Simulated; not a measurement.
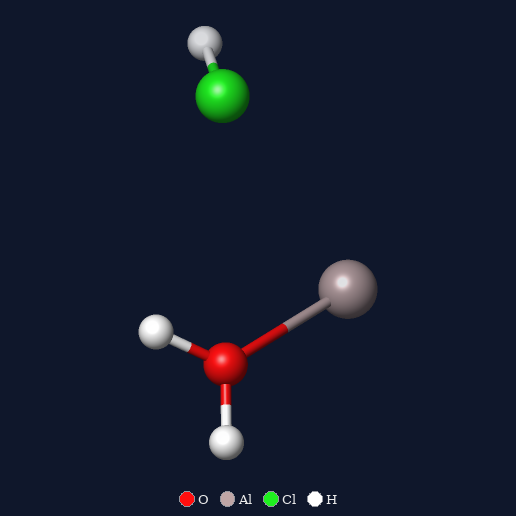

Source: calculation with the program.

Rendered structure (ball-and-stick style). Every bond is drawn as one stick, whatever its order.

State: charge +1, singlet.

Description:

Formula AlClH3O(+). Judged by distances it falls into 2 fragments: AlH2O, HCl. The point group is C1. Coordination: 1 O trigonal planar.

The PBE0-D4/def2-TZVP run behind this (6 atoms in its input) needed 20 s on 2 threads of Arm Neoverse V2. The host was shared with other jobs. The program was a development build.
